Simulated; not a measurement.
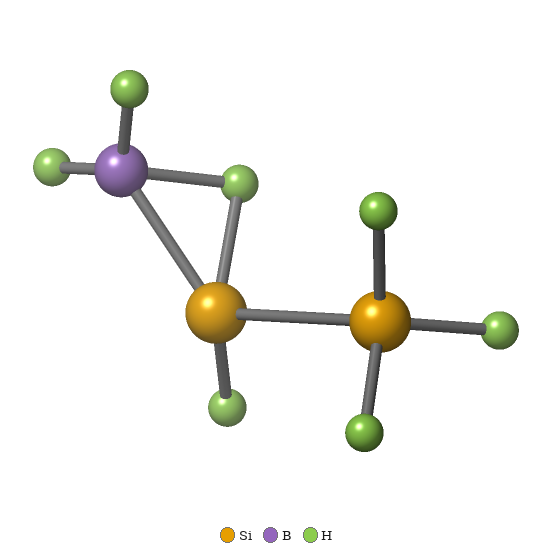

Rendered structure (ball-and-stick style). Every bond is drawn as one stick, whatever its order.

Question: Which formula does it have?

Answer: BH7Si2, 10 atoms: 1 boron, 7 hydrogen and 2 silicon.

Question: How many atoms are distinct by symmetry?

Answer: 10: 1 Si, 1 B, 1 Si, 1 H, 1 H, 1 H, 1 H, 1 H, 1 H, 1 H.

Question: How many bonds of each kind are drawn?

Answer: 5 Si–H, 3 B–H, 1 B–Si, 1 Si–Si. Sticks follow a distance rule.

Question: Which point group does it belong to?

Answer: C1.

More results for the same structure follow; atom numbers are the same in all pictures, views and colours differ. Computed geometry: PBE0-D4/def2-TZVP optimisation. No frequency run is at hand to confirm it as a minimum.

## Geometry

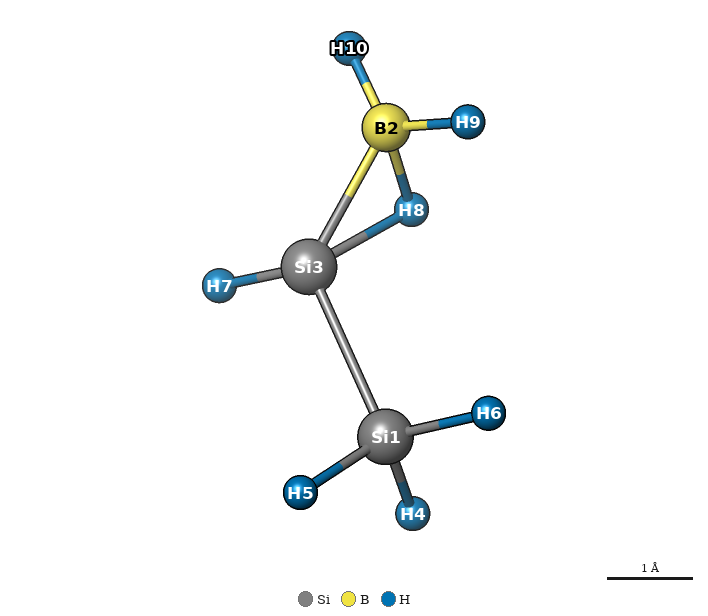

The atoms are numbered. No frequency run is at hand to confirm it as a minimum.

List the bonds and their lengths.

| bond | length (Å) |
| --- | --- |
| Si1–Si3 | 2.340 |
| Si1–H4 | 1.487 |
| Si1–H5 | 1.488 |
| Si1–H6 | 1.485 |
| B2–Si3 | 1.894 |
| B2–H8 | 1.406 |
| B2–H9 | 1.194 |
| B2–H10 | 1.193 |
| Si3–H7 | 1.490 |
| Si3–H8 | 1.657 |

## Electronic properties

No frequency run is at hand to confirm it as a minimum. Level of theory: RKS PBE0-D4/def2-TZVPP.

Predict the main results.

- HOMO energy (Kohn–Sham orbital): −7.55 eV
- LUMO energy (Kohn–Sham orbital): −1.85 eV
- HOMO–LUMO gap: 5.71 eV
- dispersion correction: −15.2 kJ/mol

## Dipole moment

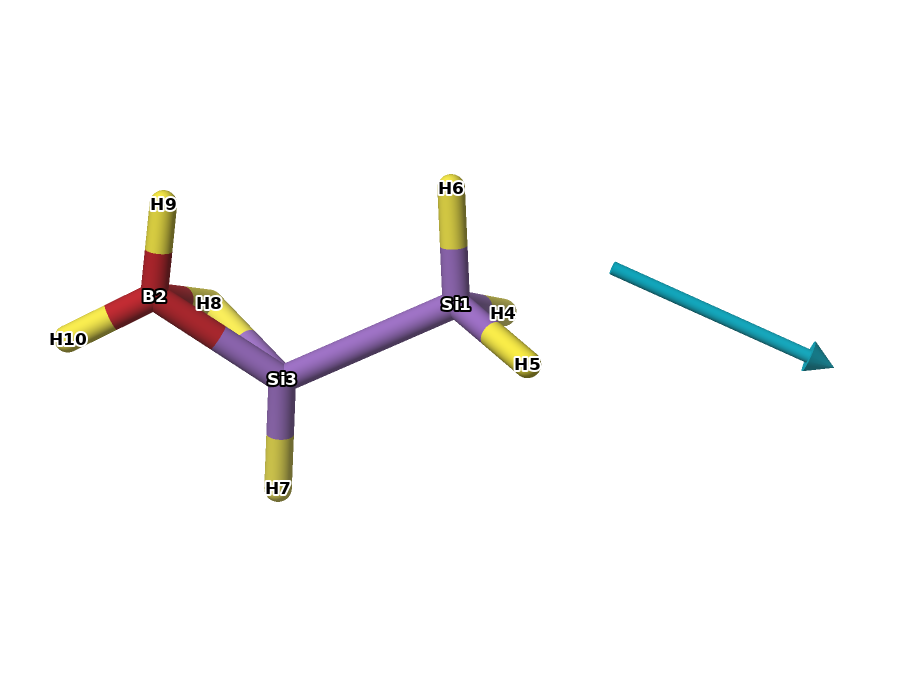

The arrow beside the molecule shows the direction of the dipole moment, from the negative to the positive end (its length means nothing). No frequency run is at hand to confirm it as a minimum. Level of theory: RKS PBE0-D4/def2-TZVP.

Question: Estimate the dipole moment.

Answer: 1.84 D; it points from the side of H10 to the side of H5 (the outermost atoms at the two ends).

## Charges

The questions are on Mulliken charges. No frequency run is at hand to confirm it as a minimum. Level of theory: RKS PBE0-D4/def2-TZVP.

List the Mulliken charges.

```tsv
atom	value (e)
Si1	0.01
B2	−0.21
Si3	0.04
H4	0.00
H5	0.00
H6	0.01
H7	0.01
H8	0.09
H9	0.03
H10	0.03
```

Mulliken values depend strongly on the basis set and can even reverse the polarity of a bond.

Wall times with 10 atoms in the input: PBE0-D4/def2-TZVPP, 1.6 s; PBE0-D4/def2-TZVP, 10 s. They ran on 2 threads of Intel Xeon 6975P-C. Launch command: `dft run in.yaml --threads 2 --pin off --events-out ev --progress --plain --max-ram 4352MiB`. Each time covers all that its run computed. The hosts were shared, so the times are rough. The program was a development build.
